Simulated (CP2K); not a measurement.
# NEXAFS of acetylacetylene from linear-response TDDFT

Wanted: line positions and strengths at the C K edge of acetylacetylene.

Program: CP2K 2026.2. Level of theory: linear-response TDDFT with core-valence separation, all-electron GAPW. Results are calculated unless marked as measured.

## (1) The starting structure

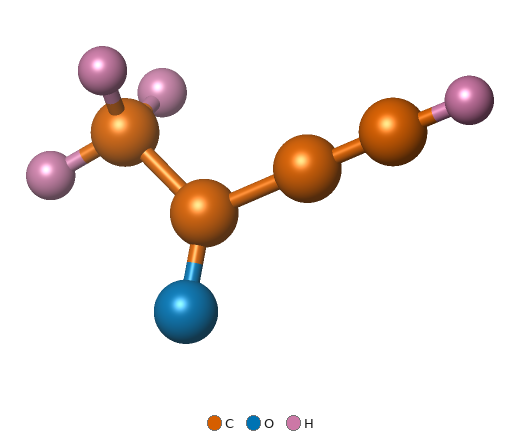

The starting structure, seen tilted (carbon orange, oxygen blue, hydrogen pink).

Bond lengths: C1–C2 1.202 Å, C2–C3 1.447 Å, C3–C4 1.500 Å, C3–O5 1.224 Å, C1–H6 1.065 Å, C4–H7 1.093 Å, C4–H8 1.093 Å, C4–H9 1.094 Å. Angles: C1–C2–C3 179.8°, C2–C1–H6 179.3°, C2–C3–C4 116.2°, C2–C3–O5 119.9°, C4–C3–O5 123.9°, C3–C4–H7 109.9°, C3–C4–H8 109.9°, C3–C4–H9 109.5°, H7–C4–H8 110.0°, H7–C4–H9 108.7°, H8–C4–H9 108.7°.

## (2) Relaxing the start structure

The start structure is a rough guess, built from the bonding pattern.

File run.inp:

```
&GLOBAL
  PROJECT mol
  RUN_TYPE GEO_OPT
  PRINT_LEVEL LOW
  PREFERRED_DIAG_LIBRARY SCALAPACK
&END GLOBAL
&MOTION
  &GEO_OPT
    OPTIMIZER BFGS
    MAX_ITER 60
    MAX_FORCE 6.0E-4
    MAX_DR 6.0E-3
    RMS_DR 3.0E-3
  &END GEO_OPT
&END MOTION
&FORCE_EVAL
  &DFT
    BASIS_SET_FILE_NAME BASIS_MOLOPT_UZH
    POTENTIAL_FILE_NAME POTENTIAL_UZH
    CHARGE 0
    &MGRID
      CUTOFF 320
      REL_CUTOFF 40
    &END MGRID
    &SCF
      EPS_SCF 1.0E-6
      MAX_SCF 60
    &END SCF
    &XC
      &XC_FUNCTIONAL PBE
      &END XC_FUNCTIONAL
    &END XC
  &END DFT
  &SUBSYS
    &CELL
      ABC 13 13 13
      PERIODIC XYZ
    &END CELL
    &TOPOLOGY
      &CENTER_COORDINATES
      &END CENTER_COORDINATES
    &END TOPOLOGY
    &COORD
      C     2.182000    0.638500   -0.141600
      C     1.155700    0.047500    0.061000
      C    -0.078000   -0.667400    0.306600
      C    -1.340900    0.026700   -0.109000
      O    -0.047600   -1.775100    0.826800
      H     3.098300    1.153300   -0.316400
      H    -1.442700    0.970700    0.433200
      H    -1.326200    0.213200   -1.186200
      H    -2.200600   -0.607400    0.125700
    &END COORD
    &KIND C
      BASIS_SET TZV2P-MOLOPT-PBE-GTH-q4
      POTENTIAL GTH-PBE-q4
    &END KIND
    &KIND O
      BASIS_SET TZV2P-MOLOPT-PBE-GTH-q6
      POTENTIAL GTH-PBE-q6
    &END KIND
    &KIND H
      BASIS_SET TZV2P-MOLOPT-PBE-GTH-q1
      POTENTIAL GTH-PBE-q1
    &END KIND
  &END SUBSYS
&END FORCE_EVAL
```

Started as:

```console
> OMP_NUM_THREADS=2 cp2k.psmp -i run.inp -o run.out
```

Numbers of over 12 decimals in the logs are rounded to 6 here.

What it wrote:

```text
 [... set-up and first SCF ...]
    19 DIIS/Diag.  0.55E-06    1.4     0.00000034       -41.0652432179 -1.02E-12
  *** SCF run converged in    19 steps ***
  Electronic density on regular grids:        -26.0000000202       -0.0000000202
  Core density on regular grids:               25.9999999983       -0.0000000017
  Total charge density on r-space grids:       -0.0000000219
  Total charge density g-space grids:          -0.0000000219
  Overlap energy of the core charge distribution:               1.67922e-05
[...]
Total charge density on r-space grids:        0.0000000537
  Total charge density g-space grids:           0.0000000537
  Overlap energy of the core charge distribution:               1.3095e-05
  Self energy of the core charge distribution:               -100.493747
  Core Hamiltonian energy:                                     30.265453
  Hartree energy:                                              40.915256
  Exchange-correlation energy:                                -11.753460
  Total energy:                                               -41.066485
 ENERGY| Total FORCE_EVAL ( QS ) energy [hartree]            -41.066485
```

Elapsed: 4.2 min, on 2 threads of Arm Neoverse V1, shared host; peak memory 1.2 GiB; 7 min of CPU time.

The optimisation converged. Bond lengths (Å): C1–C2 1.214, C2–C3 1.456, C3–C4 1.510, C3–O5 1.230, C–H 1.071 to 1.100.

## (3) C K edge, PBEh(45%), aug-cc-pVDZ

One atom of each bonding pattern is excited: C1 (bonded to C and H), C2 (bonded to 2 C), C3 (bonded to 2 C and O) and C4 (bonded to C and 3 H).

File run.inp:

```
&GLOBAL
  PROJECT mol
  RUN_TYPE ENERGY
  PRINT_LEVEL LOW
  PREFERRED_DIAG_LIBRARY SCALAPACK
&END GLOBAL
&FORCE_EVAL
  &DFT
    BASIS_SET_FILE_NAME EMSL_BASIS_SETS
    POTENTIAL_FILE_NAME POTENTIAL
    AUTO_BASIS RI_XAS MEDIUM
    CHARGE 0
    &MGRID
      CUTOFF 300
      REL_CUTOFF 50
      NGRIDS 5
    &END MGRID
    &QS
      METHOD GAPW
    &END QS
    &POISSON
      PERIODIC NONE
      PSOLVER WAVELET
    &END POISSON
    &SCF
      SCF_GUESS ATOMIC
      EPS_SCF 1.0E-07
      MAX_SCF 60
    &END SCF
    &XC
      &XC_FUNCTIONAL
        &HYB_GGA_XC_PBEH
          _BETA 0.45
        &END HYB_GGA_XC_PBEH
      &END XC_FUNCTIONAL
      &HF
        FRACTION 0.45
        &MEMORY
          MAX_MEMORY 4800
        &END MEMORY
      &END HF
    &END XC
    &XAS_TDP
      &DONOR_STATES
        DEFINE_EXCITED BY_INDEX
        ATOM_LIST 1 2 3 4
        STATE_TYPES 1s 1s 1s 1s
        N_SEARCH 5
        LOCALIZE
      &END DONOR_STATES
      TAMM_DANCOFF T
      N_EXCITED 30
      GRID C 150 200
      &KERNEL
        RI_REGION 3
        &XC_FUNCTIONAL
          &HYB_GGA_XC_PBEH
            _BETA 0.45
          &END HYB_GGA_XC_PBEH
        &END XC_FUNCTIONAL
        &EXACT_EXCHANGE
          FRACTION 0.45
        &END EXACT_EXCHANGE
      &END KERNEL
    &END XAS_TDP
    &LOCALIZE
    &END LOCALIZE
  &END DFT
  &SUBSYS
    &CELL
      ABC 14 14 14
      PERIODIC NONE
    &END CELL
    &TOPOLOGY
      &CENTER_COORDINATES
      &END CENTER_COORDINATES
    &END TOPOLOGY
    &COORD
      C     2.203525    0.628041   -0.135310
      C     1.159866    0.040524    0.065650
      C    -0.084940   -0.674445    0.307711
      C    -1.354923    0.028269   -0.108181
      O    -0.071452   -1.790171    0.825086
      H     3.134129    1.129599   -0.305186
      H    -1.440570    0.994698    0.409956
      H    -1.327895    0.247460   -1.185836
      H    -2.217740   -0.603975    0.126109
    &END COORD
    &KIND C
      BASIS_SET aug-cc-pVDZ
      POTENTIAL ALL
    &END KIND
    &KIND O
      BASIS_SET aug-cc-pVDZ
      POTENTIAL ALL
    &END KIND
    &KIND H
      BASIS_SET aug-cc-pVDZ
      POTENTIAL ALL
    &END KIND
  &END SUBSYS
&END FORCE_EVAL
```

What it wrote:

```text
[banner, memory and clock lines left out]
 [... set-up lines ...]
 [... banner ...]
 TOTAL NUMBERS AND MAXIMUM NUMBERS
  Total number of            - Atomic kinds:                                   3
                             - Atoms:                                          9
                             - Shell sets:                                    60
                             - Shells:                                        65
                             - Primitive Cartesian functions:                113
                             - Cartesian basis functions:                    161
                             - Spherical basis functions:                    151
  Maximum angular momentum of the orbital basis functions:                     2
 SCF PARAMETERS         Density guess:                                    ATOMIC
                        max_scf:                                              60
                        max_scf_history:                                       0
                        max_diis:                                              4
                        eps_scf:                                        1.00E-07
                        eps_scf_history:                                0.00E+00
                        eps_diis:                                       1.00E-01
                        eps_eigval:                                     1.00E-05
                        level_shift [a.u.]:                             0.000000
                        Mixing method:                           DIRECT_P_MIXING
                        No outer SCF
 Extrapolation method: initial_guess
 Number of electrons:                                                         36
 Number of occupied orbitals:                                                 18
 Number of molecular orbitals:                                                18
 Number of orbital functions:                                                151
 Number of independent orbital functions:                                    151
 SCF WAVEFUNCTION OPTIMIZATION
  Step     Update method      Time    Convergence         Total energy    Change
     1 P_Mix/Diag. 0.40E+00   10.6     1.84277651      -230.7974761296 -2.31E+02
     2 P_Mix/Diag. 0.40E+00    3.4     1.00778336      -230.2162133437  5.81E-01
     3 P_Mix/Diag. 0.40E+00    3.3     0.58242624      -229.9655069535  2.51E-01
     4 P_Mix/Diag. 0.40E+00    3.2     0.34080197      -229.8531530966  1.12E-01
     5 P_Mix/Diag. 0.40E+00    3.2     0.20202724      -229.8000097208  5.31E-02
     6 P_Mix/Diag. 0.40E+00    3.1     0.12063700      -229.7734436557  2.66E-02
     7 P_Mix/Diag. 0.40E+00    3.1     0.07247699      -229.7594936850  1.39E-02
     8 DIIS/Diag.  0.21E-02    3.2     0.04940461      -229.7518726767  7.62E-03
     9 DIIS/Diag.  0.61E-03    3.1     0.00081986      -229.7416015220  1.03E-02
    10 DIIS/Diag.  0.11E-02    3.3     0.00162435      -229.7415997017  1.82E-06
    11 DIIS/Diag.  0.15E-03    3.3     0.00021560      -229.7416022559 -2.55E-06
    12 DIIS/Diag.  0.53E-04    3.3     0.00003305      -229.7416022955 -3.96E-08
    13 DIIS/Diag.  0.26E-04    3.3     0.00001101      -229.7416022973 -1.88E-09
    14 DIIS/Diag.  0.45E-05    3.3     0.00000242      -229.7416022976 -2.81E-10
    15 DIIS/Diag.  0.15E-05    3.3     0.00000179      -229.7416022977 -3.41E-11
    16 DIIS/Diag.  0.11E-05    3.3     0.00000077      -229.7416022977 -6.03E-12
    17 DIIS/Diag.  0.10E-05    3.3     0.00000069      -229.7416022977 -7.39E-13
    18 DIIS/Diag.  0.39E-06    3.3     0.00000017      -229.7416022977 -2.27E-13
    19 DIIS/Diag.  0.22E-06    3.3     0.00000016      -229.7416022977 -5.68E-14
    20 DIIS/Diag.  0.51E-07    3.3     0.00000001      -229.7416022977 -1.42E-13
  *** SCF run converged in    20 steps ***
  Electronic density on regular grids:        -26.7048965812        9.2951034188
  Core density on regular grids:               36.0000000000       -0.0000000000
  Hard and soft densities (Lebedev):         -182.2481807666     -172.9530769159
  Total Rho_soft + Rho1_hard - Rho1_soft      -36.0000004319
  Total charge density (r-space):              -0.0000004319
  Total Rho_soft + Rho0_soft (g-space):        -0.0000004901
  Overlap energy of the core charge distribution:               5.67048e-05
  Self energy of the core charge distribution:               -195.003003
  Core Hamiltonian energy:                                    -34.205427
  Hartree energy:                                              71.231523
  Exchange-correlation energy:                                 -7.200026
  Hartree-Fock Exchange energy:                               -13.613318
  GAPW| Exc from hard and soft atomic rho1:                   -10.577497
  GAPW| local Eh = 1 center integrals:                        -40.373912
  Total energy:                                              -229.741602
  !===========================================================================!
  !                              XAS TDP                                      !
  !    Starting TDDFPT driven X-rays absorption spectroscopy calculations     !
  !===========================================================================!
  # Create and initialize the XAS_TDP environment
 LOCALIZE| The spread relative to a set of orbitals is computed
 LOCALIZE| Orbitals to be localized: Those with index between          1 and        5
 LOCALIZE| Spread defined by the Berry phase operator
 LOCALIZE| Optimal unitary transformation generated by Jacobi algorithm
  XAS_TDP| Reference calculation: Restricted Closed-Shell Kohn-Sham
  XAS_TDP| Tamm-Dancoff Approximation (TDA): On
  XAS_TDP| Transition Dipole Representation: VELOCITY
  XAS_TDP| EPS_PGF_XAS: 1.0E-05 (= EPS_PGF_ORB)
  XAS_TDP| EPS_FILTER: 1.0E-10
  XAS_TDP| Radial Grid(s) Info: Kind,  na,  nr
                                   C, 150, 200
  XAS_TDP| RI Region's Radius:  3.00 Ang
  XAS_TDP| XC Kernel Functional(s) used for the kernel:
 [... set-up lines ...]
  XAS_TDP| Exact Exchange Kernel: Yes
  EXACT_EXCHANGE| Scale: 0.450
  EXACT_EXCHANGE| Potential : Coulomb
  EXACT_EXCHANGE| EPS_SCREENING: 1.0E-08
  XAS_TDP| Overlap matrix occupation:  1.00
  # Localizing core orbitals for better identification
    Spread Functional     sum_in -w_i ln(|z_in|^2)    sum_in w_i(1-|z_in|^2)
                          sum_in w_i(1-|z_in|^2)/n
    Initial Spread (Berry) :                 0.8068677075        0.8047244386
                                             0.1609448877
    Localization by iterative Jacobi rotation
    Localization  for spin   1 converged in      2 iterations
    Spread Functional     sum_in -w_i ln(|z_in|^2)    sum_in w_i(1-|z_in|^2)
                          sum_in w_i(1-|z_in|^2)/n
    Total Spread (Berry) :                   0.4472981939        0.4469070538
                                             0.0893814108
  # Diagonalize localized MOs wrt the KS matrix in the subspace of each excited
    atom for better donor state identification.
  # Assign the relevant subset of the    5  lowest energy MOs to excited atoms
                    Associated    Associated        Distance to   MO spread (Ang^2)
  Spin  MO index    atom index     atom kind    MO center (Ang)   -w_i ln(|z_ij|^2)
     1         2             3             C          8.237E-05           2.755E-02
     1         3             1             C          2.830E-05           2.758E-02
     1         4             2             C          3.357E-05           2.758E-02
     1         5             4             C          1.760E-05           2.757E-02
  # Integrating the xc kernel on the atomic grids ...
      Excited atom, natoms in RI_REGION:
                 1                    4
                 2                    8
                 3                    8
                 4                    7
  # Computing the RI 3-center Coulomb integrals ...
  # Computing the RI 3-center Exchange integrals for batch    1(/   2) of 2 atoms of kind: C
  # Start of calculations for donor state of type 1s for atom   2 of kind C
    The following localized MO(s) have been associated with the donor state(s)
    based on the overlap with the components of a minimal STO basis:
                                             Spin   MO index     overlap(sum)
                                                1          4          0.98629
    The next best overlap for spin 1 is 0.00000 for MO with index    1
    Mulliken population analysis retricted to the associated MO(s) yields:
                                                  Spin  MO index     charge
                                                     1         4      0.985
    Calculations done:
    First singlet XAS excitation energy (eV):                281.190730
  # Start of calculations for donor state of type 1s for atom   3 of kind C
    The following localized MO(s) have been associated with the donor state(s)
    based on the overlap with the components of a minimal STO basis:
                                             Spin   MO index     overlap(sum)
                                                1          2          0.99042
    The next best overlap for spin 1 is 0.00000 for MO with index    1
    Mulliken population analysis retricted to the associated MO(s) yields:
                                                  Spin  MO index     charge
                                                     1         2      0.990
    Calculations done:
    First singlet XAS excitation energy (eV):                282.058978
  # Computing the RI 3-center Exchange integrals for batch    2(/   2) of 2 atoms of kind: C
  # Start of calculations for donor state of type 1s for atom   1 of kind C
    The following localized MO(s) have been associated with the donor state(s)
    based on the overlap with the components of a minimal STO basis:
                                             Spin   MO index     overlap(sum)
                                                1          3          0.98393
    The next best overlap for spin 1 is 0.00000 for MO with index    1
    Mulliken population analysis retricted to the associated MO(s) yields:
                                                  Spin  MO index     charge
                                                     1         3      0.983
    Calculations done:
    First singlet XAS excitation energy (eV):                280.999495
  # Start of calculations for donor state of type 1s for atom   4 of kind C
    The following localized MO(s) have been associated with the donor state(s)
    based on the overlap with the components of a minimal STO basis:
                                             Spin   MO index     overlap(sum)
                                                1          5          0.99062
    The next best overlap for spin 1 is 0.00000 for MO with index    1
    Mulliken population analysis retricted to the associated MO(s) yields:
                                                  Spin  MO index     charge
                                                     1         5      0.990
    Calculations done:
    First singlet XAS excitation energy (eV):                282.193152
  !===========================================================================!
  !     End of TDDFPT driven X-rays absorption spectroscopy calculations      !
  !===========================================================================!
 ENERGY| Total FORCE_EVAL ( QS ) energy [hartree]           -229.741602
```

Elapsed: 89 s, on 2 threads; peak memory 1.9 GiB; 2.5 min of CPU time.

151 basis functions. The leading line of an atom is its first one with 35 % of the strongest within 2.5 eV of its lowest line over the strength cut. The first lines with a strength over 0.0015, states within 0.01 eV together:

```tsv
atom	energy (eV)	states	strength, one atom
C1 (bonded to C and H)	281.00	1	0.0471
	282.44	1	0.0480
	284.91	1	0.0070
	285.53	1	0.0045
	286.26	1	0.0059
	286.36	1	0.0043
	286.64	1	0.0041
C2 (bonded to 2 C)	281.19	1	0.0217
	282.05	1	0.0536
	284.75	1	0.0357
	286.29	1	0.0035
	286.50	1	0.0015
	288.28	1	0.0028
	288.55	1	0.0077
C3 (bonded to 2 C and O)	282.06	1	0.0631
	287.23	1	0.0020
	287.71	1	0.0025
	288.28	1	0.0109
	288.52	1	0.0026
	288.98	1	0.0025
	289.67	1	0.0033
C4 (bonded to C and 3 H)	284.13	1	0.0076
	284.86	1	0.0263
	284.90	1	0.0114
	285.33	1	0.0150
	286.19	1	0.0016
	286.31	1	0.0100
	286.92	1	0.0057
```

On this uncorrected scale the thresholds (GW2X ionisation energy less its shift, from the run below) lie at C1 286.9, C2 286.8, C3 289.4 and C4 286.4 eV; lines above them are discretised continuum.

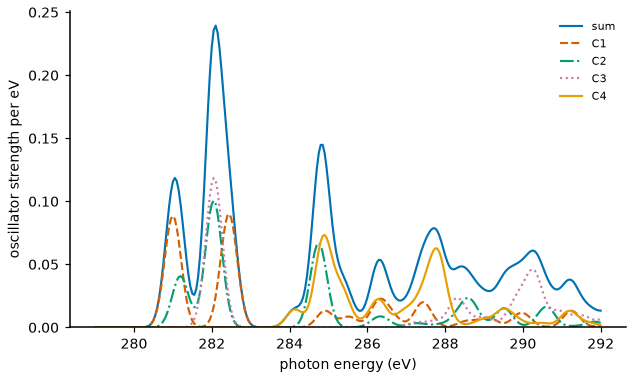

The C K spectrum of all atoms, Gaussian full width 0.5 eV.

[end of part 1 of 2]

[Banner, clock and machine lines of the logs are left out without a mark of their own.]

[Logs are printed without paths, hosts, clocks, repeated set-up lines and the standing remarks that a program may print on its own settings, such as how far it seeks lower states.]

[Hosts, paths, dates, database ids (printed as entryN), source tags and the programs' standing remarks are cut or masked in the printed files.]
